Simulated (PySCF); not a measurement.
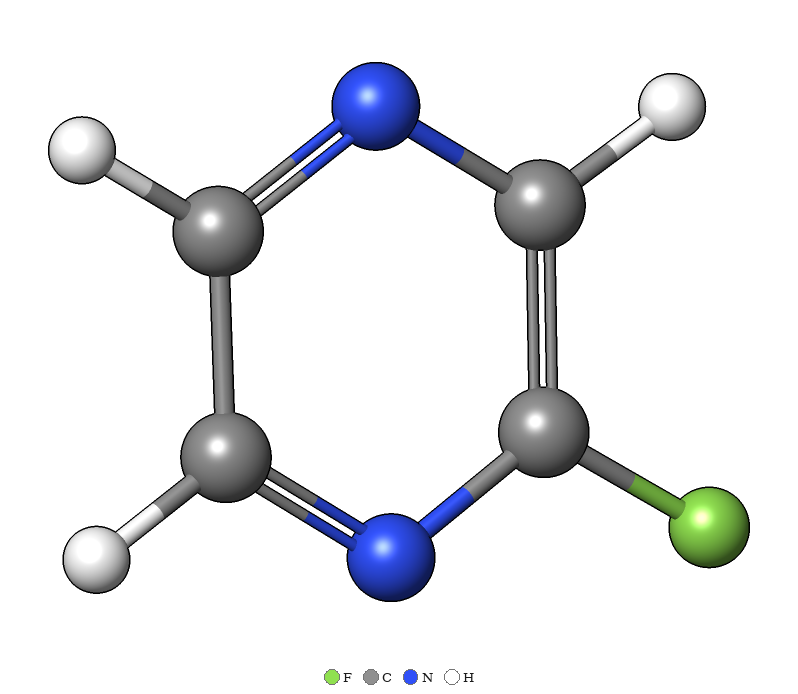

Source: calculation with PySCF.

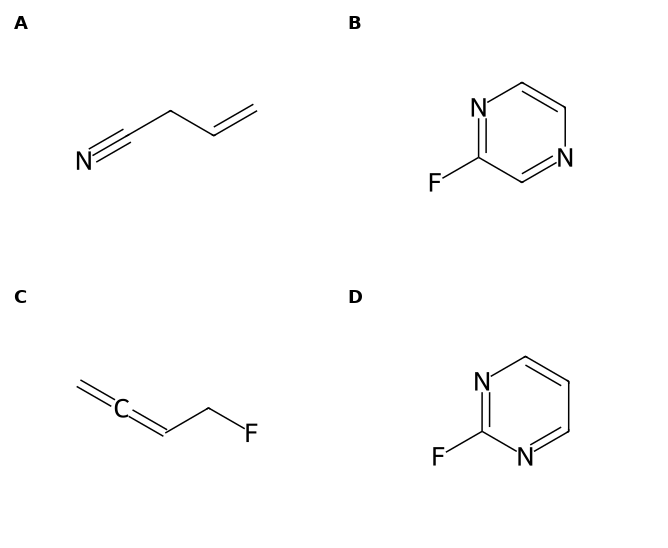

> The first picture shows one of the molecules drawn in the second. Which?

B, `Fc1cnccn1`.

Timing: 4 timed runs behind this (inputs of 10 atoms) needed 16 to 94 s of wall time each, on one thread (processor not recorded).
